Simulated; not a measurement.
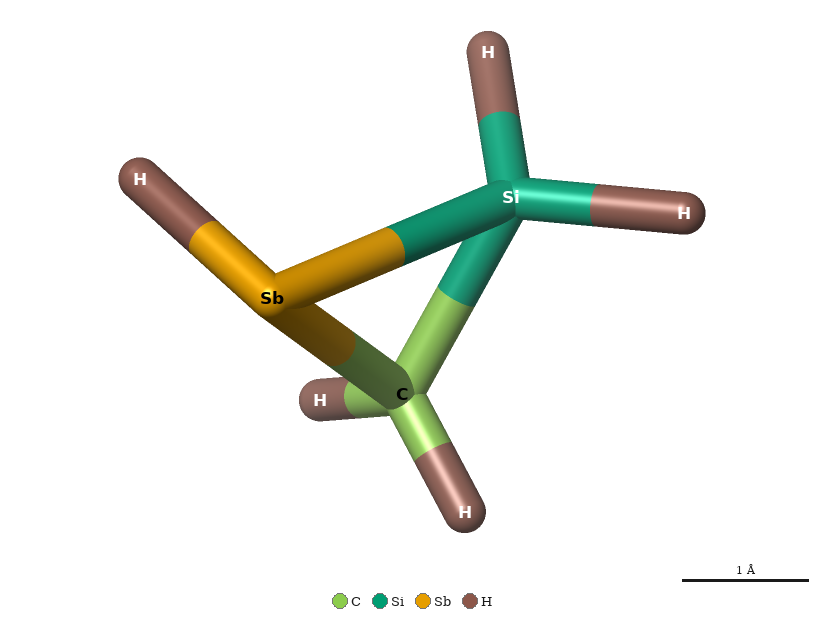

The picture shows the input geometry.

Input file:

```yaml
crystal:
  periodic: [false, false, false]
  atoms:
    - {symbol: C, position_ang: [-0.654890, -0.103563, -0.715063]}
    - {symbol: Si, position_ang: [0.683741, 0.766318, 0.203950]}
    - {symbol: Sb, position_ang: [0.616043, -1.746000, 0.153142]}
    - {symbol: H, position_ang: [-0.610515, -0.120965, -1.800227]}
    - {symbol: H, position_ang: [-1.671151, -0.109153, -0.335933]}
    - {symbol: H, position_ang: [0.312903, 1.489849, 1.439950]}
    - {symbol: H, position_ang: [1.698891, 1.472302, -0.611093]}
    - {symbol: H, position_ang: [-0.282822, -1.705788, 1.609574]}
basis:
  gaussian: {orbitals: def2-SVP}
hamiltonian: {xc: {name: BLYP}}
md: {timestep: 2 fs, n_steps: 30, ensemble: nvt_nose_hoover, temperature: 500, initial_velocities: maxwell_boltzmann, seed: 396}
```

It was started with:

```sh
dft run in.yaml --threads 2 --pin off --events-out ev --progress --plain --max-ram 4352MiB
```

Output (its end):

```
mean field -15526.97829333 eV, -570.6059277160 hartree, gradient 9.7e-6 eV, S^2 0.000000; 1 other end points of the search recorded, 0 dependent functions left out
the calculation of the forces begins
reference -15526.97861372 eV, -570.6059394902 hartree; 24, 24 occupied and 59, 59 virtual orbitals, 960 factors
md step    30: t =    60.00 fs  T =   444.4 K  F+E_penalty+E_count = -15526.97829333 eV  E_kin = 0.344641 eV  conserved = -15526.67133227 eV  (29 SCF iters)
Total energy: -15526.97861372 eV, -570.6059394902 hartree
Atom 0 at    -0.672267     0.011116    -0.743169 Å, force     0.211272    -0.189971     0.687590 eV/Å
Atom 1 at     0.655470     0.917045     0.197145 Å, force    -0.119086    -1.096827    -0.130980 eV/Å
Atom 2 at     0.623637    -1.795136     0.157812 Å, force    -0.222724     0.937926     0.393816 eV/Å
Atom 3 at    -0.586162     0.032022    -1.828202 Å, force     0.194698    -0.129893    -0.533588 eV/Å
Atom 4 at    -1.716197    -0.023735    -0.444801 Å, force    -0.506653    -0.015020     0.301340 eV/Å
Atom 5 at     0.345917     1.609056     1.484366 Å, force     0.036369     0.084438    -0.086663 eV/Å
Atom 6 at     1.617386     1.518716    -0.747380 Å, force     0.321340     0.365613     0.040445 eV/Å
Atom 7 at    -0.136245    -1.740502     1.798708 Å, force     0.084783     0.043733    -0.671960 eV/Å
Dipole moment:    -0.044528     0.127489    -0.092871 e Å
```

The run converged.

Cost: the run behind this (8 atoms in its input) took 34 s of wall time on 2 threads of Intel Xeon 6975P-C. The host was shared, so the time is rough. The program was a development build.
